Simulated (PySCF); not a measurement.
C₂H₅AlFN: NMR shielding calculation

C₂H₅AlFN, SMILES CC#[N+][AlH2-][F], computed with GIAO PBE0/pcSseg-1 NMR shielding, non-relativistic, gas phase (PySCF 2.14.0).

The geometry comes from this level: GFN2-xTB, MD frame at 625 fs, 200 K. It belongs to a series of runs on one base structure; here: MD frame at 625 fs, 200 K. Figures and captions count atoms from 1; the log counts them from 0 in places.

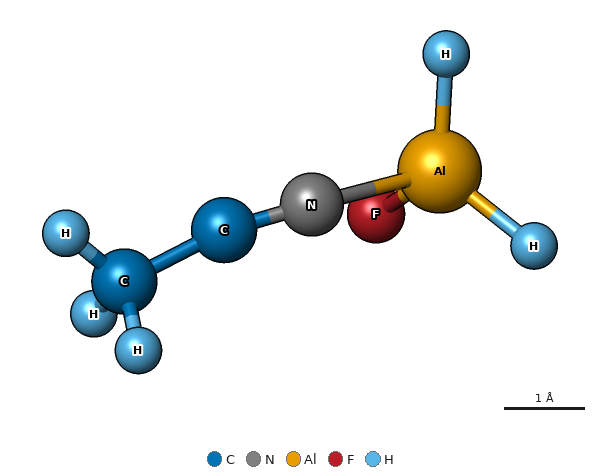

*The structure as given in the input (ball-and-stick view, seen at a tilt). Sticks mark near contacts.*

Bond lengths as drawn: Al–F 1.70 Å, Al–H 1.53 to 1.55 Å, Al–N 2.03 Å, C–C 1.44 Å, C–H 1.05 to 1.10 Å and C–N 1.16 Å.

Input
```
{"job": {"kind": "nmr", "xc": "PBE0", "basis": "pcSseg-1", "pop": false}, "charge": 0, "multiplicity": 1}
C     -1.972600    -0.349700    -0.016900
C     -0.538000    -0.226100    -0.070900
N      0.594600    -0.010800     0.081700
Al     2.488000    -0.529600     0.591400
F      1.975700    -2.041800     1.165000
H     -2.380300     0.419800     0.649100
H     -2.210300    -1.279000     0.454000
H     -2.467900    -0.306200    -0.937400
H      3.006900     0.336000     1.768500
H      3.075500    -0.322800    -0.804000
```

The first line tells a small driver script what to run in PySCF; the rest is the geometry in Å.

Launched with:
```bash
OMP_NUM_THREADS=1 python <driver script> task.json out
```

Log
```
coarse grid: 9048 points
cycle   1  E = -475.7664686884  dE =  2.855e-01  |g| = 7.113e-01  |ddm| = 2.749e+00
cycle   2  E = -475.5339554690  dE =  2.325e-01  |g| = 1.360e+00  |ddm| = 1.359e+00
cycle   3  E = -475.8592646954  dE = -3.253e-01  |g| = 1.734e-01  |ddm| = 9.042e-01
cycle   4  E = -475.8635651567  dE = -4.300e-03  |g| = 9.510e-02  |ddm| = 1.344e-01
cycle   5  E = -475.8654032067  dE = -1.838e-03  |g| = 1.514e-02  |ddm| = 5.930e-02
cycle   6  E = -475.8654479243  dE = -4.472e-05  |g| = 3.013e-03  |ddm| = 1.027e-02
cycle   7  E = -475.8654502055  dE = -2.281e-06  |g| = 3.740e-04  |ddm| = 2.535e-03
final grid: 83768 points
cycle   8  E = -475.8982258678  dE = -2.566e-05  |g| = 4.579e-03  |ddm| = 1.690e-02
cycle   9  E = -475.8982264689  dE = -6.012e-07  |g| = 4.308e-03  |ddm| = 5.724e-03
cycle  10  E = -475.8982308845  dE = -4.416e-06  |g| = 6.844e-04  |ddm| = 2.808e-03
cycle  11  E = -475.8982309717  dE = -8.719e-08  |g| = 2.715e-04  |ddm| = 4.899e-04
cycle  12  E = -475.8982309861  dE = -1.444e-08  |g| = 5.370e-05  |ddm| = 1.518e-04
cycle  13  E = -475.8982309867  dE = -5.925e-10  |g| = 1.437e-05  |ddm| = 4.209e-05
```

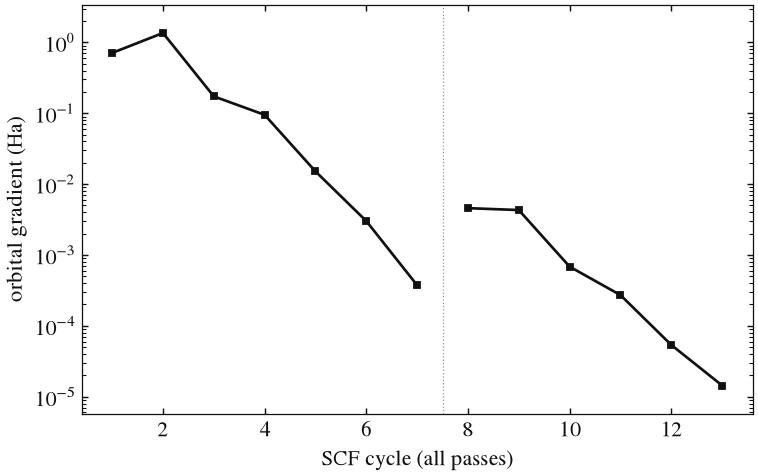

*Convergence of the self-consistent field: orbital gradient against the SCF cycle. The dotted line marks the change from a coarse to the final integration grid.*

The first 7 cycles use a coarse grid, the final grid takes over at cycle 8, and the field converges after 13 cycles in all.

```
converged SCF energy = -475.8982309867

GIAO shielding tensors (ppm)
atom      isotropic    diamagn.    paramagn.     s11        s22        s33       span
  0 C      186.210     248.852     -62.643    174.230    177.549    206.850     32.620
  1 C       52.775     267.041    -214.266    -53.797    -51.336    263.458    317.256
  2 N       11.720     335.650    -323.931   -150.701   -140.182    326.043    476.744
  3 Al     442.433     793.422    -350.989    370.195    446.924    510.179    139.984
  4 F      361.294     470.585    -109.291    287.345    386.655    409.882    122.538
  5 H       29.004      27.551       1.453     24.265     26.887     35.859     11.594
  6 H       29.783      27.676       2.107     24.942     27.962     36.445     11.504
  7 H       30.719      28.155       2.564     25.954     27.739     38.465     12.511
  8 H       27.655      29.320      -1.665     24.992     25.175     32.798      7.807
  9 H       27.933      29.674      -1.741     24.792     26.023     32.983      8.191
```

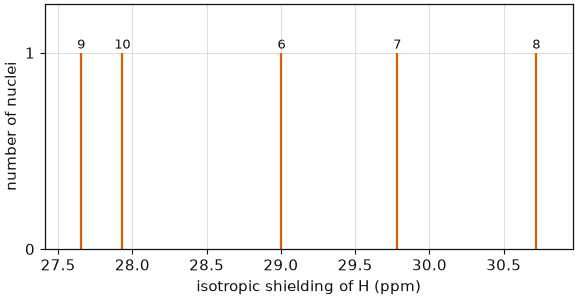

*Isotropic shieldings of the hydrogen nuclei in this fixed geometry, labelled by atom number; shielding grows to the right, so chemical shift grows to the left.*

The least shielded is H9 (27.7 ppm), the most shielded H8 (30.7 ppm).

Results in brief

- outcome: converged
- total energy: −475.898231 hartree
- HOMO: −7.30 eV
- LUMO: −1.28 eV
- dipole moment: 8.16 D
- isotropic shielding, C: 52.8 to 186.2 ppm
- isotropic shielding, N: 11.7 ppm
- isotropic shielding, Al: 442.4 ppm
- isotropic shielding, F: 361.3 ppm
- isotropic shielding, H: 27.7 to 30.7 ppm
- hardware: 1 CPU thread, shared host
- wall time: 18 s
- peak memory: 0.54 GiB

Hardware used: one thread of Intel Xeon at 2.5 GHz. The machine was shared with other jobs.
